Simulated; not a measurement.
## Run report: C$_{2}$H$_{9}$BOSi, molecular dynamics (part 1 of 5)

- system: C$_{2}$H$_{9}$BOSi, SMILES CBC[SiH2]O
- method: RKS BHLYP/STO-3G

It belongs to a series of runs on one base structure; here: dynamics from the start. Figures and captions count atoms from 1; the log counts them from 0 in places.

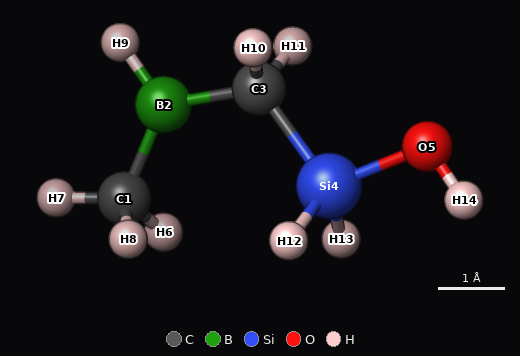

Fig. 1: The structure as given in the input (ball-and-stick view, seen at a tilt; atoms are numbered from 1 in the order of the input). Bond lengths as drawn: B–C 1.57 Å, B–H 1.17 Å, C–H 1.09 Å, C–Si 1.86 Å, H–O 1.00 Å, H–Si 1.44 Å and O–Si 1.70 Å.

## The input
```yaml
crystal:
  periodic: [false, false, false]
  atoms:
    - { symbol: C, position_ang: [-1.161417, 1.163647, 1.213067] }
    - { symbol: B, position_ang: [0.110645, 0.283238, 1.495032] }
    - { symbol: C, position_ang: [0.857868, -0.540821, 0.386118] }
    - { symbol: Si, position_ang: [0.19293, -0.496682, -1.350059] }
    - { symbol: O, position_ang: [1.224014, -1.464487, -2.294541] }
    - { symbol: H, position_ang: [-0.913448, 1.953848, 0.498953] }
    - { symbol: H, position_ang: [-1.578619, 1.63295, 2.10183] }
    - { symbol: H, position_ang: [-1.944778, 0.564993, 0.742087] }
    - { symbol: H, position_ang: [0.539088, 0.2362, 2.582636] }
    - { symbol: H, position_ang: [0.910363, -1.576493, 0.732418] }
    - { symbol: H, position_ang: [1.899868, -0.208874, 0.387834] }
    - { symbol: H, position_ang: [-1.153616, -0.998497, -1.393918] }
    - { symbol: H, position_ang: [0.16244, 0.850601, -1.849533] }
    - { symbol: H, position_ang: [0.84156, -1.429023, -3.223124] }
basis:
  gaussian: { orbitals: STO-3G }
hamiltonian:
  xc: { name: BHLYP }
md:
  timestep: 0.5
  n_steps: 100
  ensemble: nve
  temperature: 300.0
  initial_velocities: maxwell_boltzmann
  seed: 885686
scf:
  lower_state_search: "off"
```

Launched with:
```bash
dft run input.yaml --threads 1 --pin off --max-ram 2048MiB --backend cpu --events-out ev --progress --plain --runs-dir out
```

## The program's output
```
Engine: dft, aarch64-unknown-linux-gnu
Functional definition: BHLYP
  parameter a = 0.5
  exchange = (1 - a)*b88_x + a*exact_x
  correlation = lyp_c
these checks for a lower state are left out or cut short: stability, starts, cluster_reference, orbital_swaps, neighbouring_geometries, increment
549 factors; integrals over basis functions are off by at most 1.4e-5 eV
mean field evaluation 1: about -12663.9636 eV, gradient 2.4e1 eV
mean field evaluation 2: about -12665.2202 eV, gradient 1.6e1 eV
mean field evaluation 4: about -12665.9585 eV, gradient 3.1e-1 eV
mean field evaluation 8: about -12665.9610 eV, gradient 3.0e-3 eV
mean field -12665.96095544 eV, -465.4654798156 hartree, gradient 3.1e-6 eV, S^2 0.000000; 0 other end points of the search recorded, 0 dependent functions left out
the calculation of the forces begins
reference -12665.96109838 eV, -465.4654850686 hartree; 24, 24 occupied and 14, 14 virtual orbitals, 549 factors
md step     0: t =     0.00 fs  T =   300.0 K  F+E_penalty+E_count = -12665.96095544 eV  E_kin = 0.465336 eV  conserved = -12665.49561944 eV  (12 SCF iters)
these checks for a lower state are left out or cut short: stability, starts, cluster_reference, orbital_swaps, neighbouring_geometries, increment
549 factors; integrals over basis functions are off by at most 1.4e-5 eV
mean field evaluation 16: about -12665.9473 eV, gradient 1.0e-3 eV
mean field -12665.94899850 eV, -465.4650404063 hartree, gradient 2.6e-6 eV, S^2 0.000000; 0 other end points of the search recorded, 0 dependent functions left out
the calculation of the forces begins
reference -12665.94914136 eV, -465.4650456564 hartree; 24, 24 occupied and 14, 14 virtual orbitals, 549 factors
md step     1: t =     0.50 fs  T =   292.4 K  F+E_penalty+E_count = -12665.94899850 eV  E_kin = 0.453607 eV  conserved = -12665.49539181 eV  (18 SCF iters)
[... from here on the SCF iterations and repeated set-up lines of each step are left out, up to the last step ...]
md step     2: t =     1.00 fs  T =   271.7 K  F+E_penalty+E_count = -12665.91619260 eV  E_kin = 0.421368 eV  conserved = -12665.49482497 eV  (18 SCF iters)
md step     3: t =     1.50 fs  T =   243.2 K  F+E_penalty+E_count = -12665.87132738 eV  E_kin = 0.377191 eV  conserved = -12665.49413639 eV  (18 SCF iters)
md step     4: t =     2.00 fs  T =   213.7 K  F+E_penalty+E_count = -12665.82511844 eV  E_kin = 0.331543 eV  conserved = -12665.49357536 eV  (13 SCF iters)
md step     5: t =     2.50 fs  T =   188.9 K  F+E_penalty+E_count = -12665.78633212 eV  E_kin = 0.293010 eV  conserved = -12665.49332165 eV  (13 SCF iters)
md step     6: t =     3.00 fs  T =   171.2 K  F+E_penalty+E_count = -12665.75898082 eV  E_kin = 0.265564 eV  conserved = -12665.49341680 eV  (13 SCF iters)
md step     7: t =     3.50 fs  T =   159.8 K  F+E_penalty+E_count = -12665.74165302 eV  E_kin = 0.247894 eV  conserved = -12665.49375865 eV  (13 SCF iters)
md step     8: t =     4.00 fs  T =   151.5 K  F+E_penalty+E_count = -12665.72908733 eV  E_kin = 0.234933 eV  conserved = -12665.49415478 eV  (13 SCF iters)
md step     9: t =     4.50 fs  T =   142.3 K  F+E_penalty+E_count = -12665.71516938 eV  E_kin = 0.220764 eV  conserved = -12665.49440583 eV  (13 SCF iters)
md step    10: t =     5.00 fs  T =   130.0 K  F+E_penalty+E_count = -12665.69605070 eV  E_kin = 0.201667 eV  conserved = -12665.49438371 eV  (13 SCF iters)
md step    11: t =     5.50 fs  T =   114.8 K  F+E_penalty+E_count = -12665.67215983 eV  E_kin = 0.178081 eV  conserved = -12665.49407850 eV  (13 SCF iters)
md step    12: t =     6.00 fs  T =    99.7 K  F+E_penalty+E_count = -12665.64833056 eV  E_kin = 0.154721 eV  conserved = -12665.49360935 eV  (13 SCF iters)
md step    13: t =     6.50 fs  T =    89.4 K  F+E_penalty+E_count = -12665.63190736 eV  E_kin = 0.138722 eV  conserved = -12665.49318512 eV  (13 SCF iters)
md step    14: t =     7.00 fs  T =    88.0 K  F+E_penalty+E_count = -12665.62948172 eV  E_kin = 0.136466 eV  conserved = -12665.49301536 eV  (13 SCF iters)
md step    15: t =     7.50 fs  T =    97.0 K  F+E_penalty+E_count = -12665.64366435 eV  E_kin = 0.150462 eV  conserved = -12665.49320241 eV  (13 SCF iters)
md step    16: t =     8.00 fs  T =   114.7 K  F+E_penalty+E_count = -12665.67153479 eV  E_kin = 0.177856 eV  conserved = -12665.49367890 eV  (13 SCF iters)
md step    17: t =     8.50 fs  T =   136.3 K  F+E_penalty+E_count = -12665.70568277 eV  E_kin = 0.211440 eV  conserved = -12665.49424243 eV  (13 SCF iters)
md step    18: t =     9.00 fs  T =   156.4 K  F+E_penalty+E_count = -12665.73731219 eV  E_kin = 0.242646 eV  conserved = -12665.49466575 eV  (13 SCF iters)
md step    19: t =     9.50 fs  T =   170.8 K  F+E_penalty+E_count = -12665.75974355 eV  E_kin = 0.264934 eV  conserved = -12665.49480908 eV  (12 SCF iters)
md step    20: t =    10.00 fs  T =   177.9 K  F+E_penalty+E_count = -12665.77061317 eV  E_kin = 0.275945 eV  conserved = -12665.49466826 eV  (12 SCF iters)
md step    21: t =    10.50 fs  T =   179.0 K  F+E_penalty+E_count = -12665.77198669 eV  E_kin = 0.277634 eV  conserved = -12665.49435286 eV  (12 SCF iters)
md step    22: t =    11.00 fs  T =   177.1 K  F+E_penalty+E_count = -12665.76868956 eV  E_kin = 0.274668 eV  conserved = -12665.49402170 eV  (12 SCF iters)
md step    23: t =    11.50 fs  T =   175.4 K  F+E_penalty+E_count = -12665.76584524 eV  E_kin = 0.272035 eV  conserved = -12665.49381072 eV  (13 SCF iters)
md step    24: t =    12.00 fs  T =   176.0 K  F+E_penalty+E_count = -12665.76674488 eV  E_kin = 0.272962 eV  conserved = -12665.49378255 eV  (12 SCF iters)
md step    25: t =    12.50 fs  T =   179.2 K  F+E_penalty+E_count = -12665.77183491 eV  E_kin = 0.277917 eV  conserved = -12665.49391762 eV  (12 SCF iters)
md step    26: t =    13.00 fs  T =   183.7 K  F+E_penalty+E_count = -12665.77900172 eV  E_kin = 0.284864 eV  conserved = -12665.49413790 eV  (13 SCF iters)
md step    27: t =    13.50 fs  T =   187.2 K  F+E_penalty+E_count = -12665.78479213 eV  E_kin = 0.290446 eV  conserved = -12665.49434597 eV  (19 SCF iters)
md step    28: t =    14.00 fs  T =   187.9 K  F+E_penalty+E_count = -12665.78596075 eV  E_kin = 0.291502 eV  conserved = -12665.49445848 eV  (18 SCF iters)
md step    29: t =    14.50 fs  T =   184.6 K  F+E_penalty+E_count = -12665.78081144 eV  E_kin = 0.286388 eV  conserved = -12665.49442351 eV  (18 SCF iters)
md step    30: t =    15.00 fs  T =   177.8 K  F+E_penalty+E_count = -12665.77001326 eV  E_kin = 0.275781 eV  conserved = -12665.49423265 eV  (18 SCF iters)
md step    31: t =    15.50 fs  T =   169.4 K  F+E_penalty+E_count = -12665.75668372 eV  E_kin = 0.262748 eV  conserved = -12665.49393588 eV  (18 SCF iters)
md step    32: t =    16.00 fs  T =   162.4 K  F+E_penalty+E_count = -12665.74554613 eV  E_kin = 0.251903 eV  conserved = -12665.49364307 eV  (12 SCF iters)
md step    33: t =    16.50 fs  T =   159.7 K  F+E_penalty+E_count = -12665.74116549 eV  E_kin = 0.247670 eV  conserved = -12665.49349554 eV  (12 SCF iters)
md step    34: t =    17.00 fs  T =   162.6 K  F+E_penalty+E_count = -12665.74578887 eV  E_kin = 0.252200 eV  conserved = -12665.49358935 eV  (12 SCF iters)
md step    35: t =    17.50 fs  T =   170.2 K  F+E_penalty+E_count = -12665.75792339 eV  E_kin = 0.264019 eV  conserved = -12665.49390476 eV  (12 SCF iters)
md step    36: t =    18.00 fs  T =   179.5 K  F+E_penalty+E_count = -12665.77268357 eV  E_kin = 0.278383 eV  conserved = -12665.49430048 eV  (12 SCF iters)
md step    37: t =    18.50 fs  T =   186.5 K  F+E_penalty+E_count = -12665.78394786 eV  E_kin = 0.289355 eV  conserved = -12665.49459293 eV  (12 SCF iters)
md step    38: t =    19.00 fs  T =   188.6 K  F+E_penalty+E_count = -12665.78716114 eV  E_kin = 0.292503 eV  conserved = -12665.49465849 eV  (18 SCF iters)
md step    39: t =    19.50 fs  T =   184.9 K  F+E_penalty+E_count = -12665.78123911 eV  E_kin = 0.286746 eV  conserved = -12665.49449310 eV  (18 SCF iters)
md step    40: t =    20.00 fs  T =   176.9 K  F+E_penalty+E_count = -12665.76866558 eV  E_kin = 0.274468 eV  conserved = -12665.49419798 eV  (18 SCF iters)
md step    41: t =    20.50 fs  T =   167.7 K  F+E_penalty+E_count = -12665.75397240 eV  E_kin = 0.260060 eV  conserved = -12665.49391267 eV  (12 SCF iters)
md step    42: t =    21.00 fs  T =   159.8 K  F+E_penalty+E_count = -12665.74160134 eV  E_kin = 0.247859 eV  conserved = -12665.49374184 eV  (12 SCF iters)
md step    43: t =    21.50 fs  T =   155.1 K  F+E_penalty+E_count = -12665.73425664 eV  E_kin = 0.240537 eV  conserved = -12665.49371942 eV  (12 SCF iters)
md step    44: t =    22.00 fs  T =   153.8 K  F+E_penalty+E_count = -12665.73232378 eV  E_kin = 0.238505 eV  conserved = -12665.49381916 eV  (12 SCF iters)
md step    45: t =    22.50 fs  T =   154.9 K  F+E_penalty+E_count = -12665.73423000 eV  E_kin = 0.240241 eV  conserved = -12665.49398852 eV  (12 SCF iters)
md step    46: t =    23.00 fs  T =   156.7 K  F+E_penalty+E_count = -12665.73726584 eV  E_kin = 0.243094 eV  conserved = -12665.49417206 eV  (12 SCF iters)
md step    47: t =    23.50 fs  T =   157.4 K  F+E_penalty+E_count = -12665.73851124 eV  E_kin = 0.244199 eV  conserved = -12665.49431194 eV  (12 SCF iters)
md step    48: t =    24.00 fs  T =   155.7 K  F+E_penalty+E_count = -12665.73579527 eV  E_kin = 0.241446 eV  conserved = -12665.49434879 eV  (18 SCF iters)
md step    49: t =    24.50 fs  T =   151.1 K  F+E_penalty+E_count = -12665.72862877 eV  E_kin = 0.234386 eV  conserved = -12665.49424295 eV  (18 SCF iters)
md step    50: t =    25.00 fs  T =   144.9 K  F+E_penalty+E_count = -12665.71876259 eV  E_kin = 0.224749 eV  conserved = -12665.49401407 eV  (18 SCF iters)
md step    51: t =    25.50 fs  T =   139.3 K  F+E_penalty+E_count = -12665.70980956 eV  E_kin = 0.216049 eV  conserved = -12665.49376023 eV  (18 SCF iters)
md step    52: t =    26.00 fs  T =   136.7 K  F+E_penalty+E_count = -12665.70569527 eV  E_kin = 0.212073 eV  conserved = -12665.49362241 eV  (12 SCF iters)
md step    53: t =    26.50 fs  T =   138.5 K  F+E_penalty+E_count = -12665.70853049 eV  E_kin = 0.214835 eV  conserved = -12665.49369519 eV  (12 SCF iters)
md step    54: t =    27.00 fs  T =   143.9 K  F+E_penalty+E_count = -12665.71721382 eV  E_kin = 0.223261 eV  conserved = -12665.49395322 eV  (12 SCF iters)
md step    55: t =    27.50 fs  T =   150.6 K  F+E_penalty+E_count = -12665.72783666 eV  E_kin = 0.233579 eV  conserved = -12665.49425768 eV  (12 SCF iters)
md step    56: t =    28.00 fs  T =   155.6 K  F+E_penalty+E_count = -12665.73577289 eV  E_kin = 0.241326 eV  conserved = -12665.49444696 eV  (18 SCF iters)
md step    57: t =    28.50 fs  T =   157.1 K  F+E_penalty+E_count = -12665.73811644 eV  E_kin = 0.243677 eV  conserved = -12665.49443926 eV  (18 SCF iters)
md step    58: t =    29.00 fs  T =   155.2 K  F+E_penalty+E_count = -12665.73494477 eV  E_kin = 0.240674 eV  conserved = -12665.49427043 eV  (18 SCF iters)
md step    59: t =    29.50 fs  T =   151.4 K  F+E_penalty+E_count = -12665.72882250 eV  E_kin = 0.234772 eV  conserved = -12665.49405001 eV  (18 SCF iters)
md step    60: t =    30.00 fs  T =   147.8 K  F+E_penalty+E_count = -12665.72316200 eV  E_kin = 0.229278 eV  conserved = -12665.49388429 eV  (18 SCF iters)
md step    61: t =    30.50 fs  T =   146.2 K  F+E_penalty+E_count = -12665.72058199 eV  E_kin = 0.226757 eV  conserved = -12665.49382532 eV  (12 SCF iters)
md step    62: t =    31.00 fs  T =   147.1 K  F+E_penalty+E_count = -12665.72204544 eV  E_kin = 0.228175 eV  conserved = -12665.49387020 eV  (12 SCF iters)
md step    63: t =    31.50 fs  T =   150.1 K  F+E_penalty+E_count = -12665.72685073 eV  E_kin = 0.232867 eV  conserved = -12665.49398407 eV  (12 SCF iters)
md step    64: t =    32.00 fs  T =   154.1 K  F+E_penalty+E_count = -12665.73316286 eV  E_kin = 0.239043 eV  conserved = -12665.49411972 eV  (12 SCF iters)
md step    65: t =    32.50 fs  T =   157.7 K  F+E_penalty+E_count = -12665.73878970 eV  E_kin = 0.244564 eV  conserved = -12665.49422541 eV  (18 SCF iters)
md step    66: t =    33.00 fs  T =   159.7 K  F+E_penalty+E_count = -12665.74203019 eV  E_kin = 0.247774 eV  conserved = -12665.49425643 eV  (18 SCF iters)
md step    67: t =    33.50 fs  T =   160.0 K  F+E_penalty+E_count = -12665.74240167 eV  E_kin = 0.248212 eV  conserved = -12665.49418975 eV  (18 SCF iters)
md step    68: t =    34.00 fs  T =   159.2 K  F+E_penalty+E_count = -12665.74099745 eV  E_kin = 0.246957 eV  conserved = -12665.49404010 eV  (18 SCF iters)
md step    69: t =    34.50 fs  T =   158.8 K  F+E_penalty+E_count = -12665.74023006 eV  E_kin = 0.246363 eV  conserved = -12665.49386658 eV  (18 SCF iters)
md step    70: t =    35.00 fs  T =   160.6 K  F+E_penalty+E_count = -12665.74285873 eV  E_kin = 0.249095 eV  conserved = -12665.49376386 eV  (18 SCF iters)
md step    71: t =    35.50 fs  T =   165.5 K  F+E_penalty+E_count = -12665.75049629 eV  E_kin = 0.256675 eV  conserved = -12665.49382150 eV  (13 SCF iters)
md step    72: t =    36.00 fs  T =   172.9 K  F+E_penalty+E_count = -12665.76224765 eV  E_kin = 0.268186 eV  conserved = -12665.49406196 eV  (13 SCF iters)
md step    73: t =    36.50 fs  T =   180.5 K  F+E_penalty+E_count = -12665.77441159 eV  E_kin = 0.280011 eV  conserved = -12665.49440073 eV  (13 SCF iters)
md step    74: t =    37.00 fs  T =   185.1 K  F+E_penalty+E_count = -12665.78181035 eV  E_kin = 0.287136 eV  conserved = -12665.49467394 eV  (13 SCF iters)
md step    75: t =    37.50 fs  T =   184.1 K  F+E_penalty+E_count = -12665.78028450 eV  E_kin = 0.285551 eV  conserved = -12665.49473354 eV  (18 SCF iters)
md step    76: t =    38.00 fs  T =   176.9 K  F+E_penalty+E_count = -12665.76892959 eV  E_kin = 0.274388 eV  conserved = -12665.49454184 eV  (18 SCF iters)
md step    77: t =    38.50 fs  T =   165.3 K  F+E_penalty+E_count = -12665.75066900 eV  E_kin = 0.256474 eV  conserved = -12665.49419497 eV  (12 SCF iters)
md step    78: t =    39.00 fs  T =   152.8 K  F+E_penalty+E_count = -12665.73082509 eV  E_kin = 0.236970 eV  conserved = -12665.49385541 eV  (12 SCF iters)
md step    79: t =    39.50 fs  T =   142.5 K  F+E_penalty+E_count = -12665.71465047 eV  E_kin = 0.220994 eV  conserved = -12665.49365653 eV  (13 SCF iters)
md step    80: t =    40.00 fs  T =   136.4 K  F+E_penalty+E_count = -12665.70525869 eV  E_kin = 0.211615 eV  conserved = -12665.49364394 eV  (13 SCF iters)
md step    81: t =    40.50 fs  T =   134.8 K  F+E_penalty+E_count = -12665.70286462 eV  E_kin = 0.209085 eV  conserved = -12665.49378000 eV  (13 SCF iters)
md step    82: t =    41.00 fs  T =   136.3 K  F+E_penalty+E_count = -12665.70532783 eV  E_kin = 0.211346 eV  conserved = -12665.49398206 eV  (13 SCF iters)
md step    83: t =    41.50 fs  T =   138.8 K  F+E_penalty+E_count = -12665.70944414 eV  E_kin = 0.215284 eV  conserved = -12665.49416011 eV  (14 SCF iters)
md step    84: t =    42.00 fs  T =   140.6 K  F+E_penalty+E_count = -12665.71238246 eV  E_kin = 0.218139 eV  conserved = -12665.49424329 eV  (14 SCF iters)
md step    85: t =    42.50 fs  T =   140.9 K  F+E_penalty+E_count = -12665.71282608 eV  E_kin = 0.218629 eV  conserved = -12665.49419663 eV  (13 SCF iters)
md step    86: t =    43.00 fs  T =   140.2 K  F+E_penalty+E_count = -12665.71152573 eV  E_kin = 0.217494 eV  conserved = -12665.49403208 eV  (14 SCF iters)
md step    87: t =    43.50 fs  T =   140.1 K  F+E_penalty+E_count = -12665.71107996 eV  E_kin = 0.217266 eV  conserved = -12665.49381394 eV  (14 SCF iters)
md step    88: t =    44.00 fs  T =   142.6 K  F+E_penalty+E_count = -12665.71489590 eV  E_kin = 0.221250 eV  conserved = -12665.49364623 eV  (14 SCF iters)
md step    89: t =    44.50 fs  T =   149.5 K  F+E_penalty+E_count = -12665.72555442 eV  E_kin = 0.231919 eV  conserved = -12665.49363550 eV  (13 SCF iters)
md step    90: t =    45.00 fs  T =   160.8 K  F+E_penalty+E_count = -12665.74317856 eV  E_kin = 0.249344 eV  conserved = -12665.49383411 eV  (13 SCF iters)
md step    91: t =    45.50 fs  T =   174.4 K  F+E_penalty+E_count = -12665.76468082 eV  E_kin = 0.270490 eV  conserved = -12665.49419067 eV  (18 SCF iters)
md step    92: t =    46.00 fs  T =   187.0 K  F+E_penalty+E_count = -12665.78459500 eV  E_kin = 0.290040 eV  conserved = -12665.49455462 eV  (18 SCF iters)
md step    93: t =    46.50 fs  T =   195.1 K  F+E_penalty+E_count = -12665.79737373 eV  E_kin = 0.302619 eV  conserved = -12665.49475429 eV  (18 SCF iters)
md step    94: t =    47.00 fs  T =   196.8 K  F+E_penalty+E_count = -12665.79995852 eV  E_kin = 0.305250 eV  conserved = -12665.49470878 eV  (18 SCF iters)
md step    95: t =    47.50 fs  T =   192.4 K  F+E_penalty+E_count = -12665.79298615 eV  E_kin = 0.298503 eV  conserved = -12665.49448335 eV  (18 SCF iters)
md step    96: t =    48.00 fs  T =   184.1 K  F+E_penalty+E_count = -12665.77982362 eV  E_kin = 0.285588 eV  conserved = -12665.49423608 eV  (18 SCF iters)
md step    97: t =    48.50 fs  T =   174.2 K  F+E_penalty+E_count = -12665.76422958 eV  E_kin = 0.270136 eV  conserved = -12665.49409400 eV  (18 SCF iters)
md step    98: t =    49.00 fs  T =   164.0 K  F+E_penalty+E_count = -12665.74844112 eV  E_kin = 0.254371 eV  conserved = -12665.49407057 eV  (12 SCF iters)
md step    99: t =    49.50 fs  T =   154.0 K  F+E_penalty+E_count = -12665.73290387 eV  E_kin = 0.238814 eV  conserved = -12665.49408944 eV  (12 SCF iters)
these checks for a lower state are left out or cut short: stability, starts, cluster_reference, orbital_swaps, neighbouring_geometries, increment
549 factors; integrals over basis functions are off by at most 3.4e-5 eV
mean field -12665.71735162 eV, -465.4565275404 hartree, gradient 2.9e-6 eV, S^2 0.000000; 0 other end points of the search recorded, 0 dependent functions left out
the calculation of the forces begins
reference -12665.71749440 eV, -465.4565327876 hartree; 24, 24 occupied and 14, 14 virtual orbitals, 549 factors
md step   100: t =    50.00 fs  T =   143.9 K  F+E_penalty+E_count = -12665.71735162 eV  E_kin = 0.223281 eV  conserved = -12665.49407012 eV  (12 SCF iters)
```

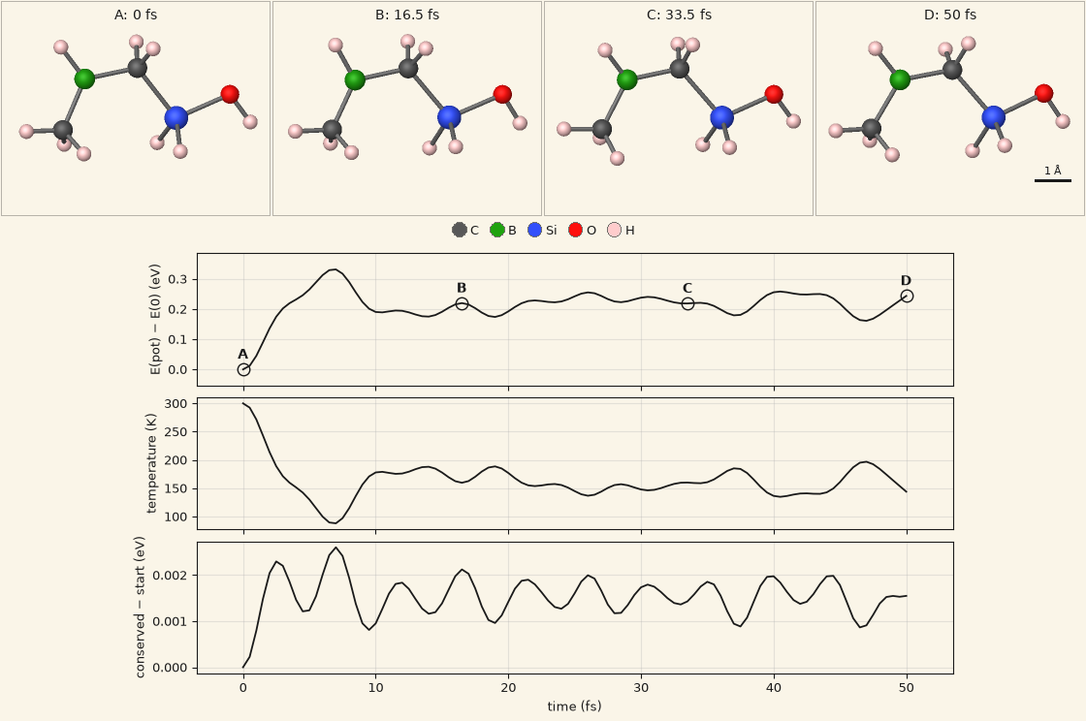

Fig. 2: Frames of the molecular dynamics (ball-and-stick, seen at a tilt) above the curves, on which the letters mark them. The trajectory kept here has 101 frames over 50 fs. The temperature starts at 300 K, ranges from 88 to 300 K and averages 157 K over the second half. The potential energy ends 0.244 eV above its first value. The conserved quantity stays within 0.0026 eV. After an unweighted best fit of the last frame on the first, the root-mean-square displacement is 0.23 Å, and H12 has moved furthest (0.39 Å).

Timing: the BHLYP/STO-3G dynamics run behind this (14 atoms in its input) took 2.7 min of wall time on one thread of Arm Neoverse V2, with a peak memory of 0.088 GiB. The host was shared, and the program was a development build.
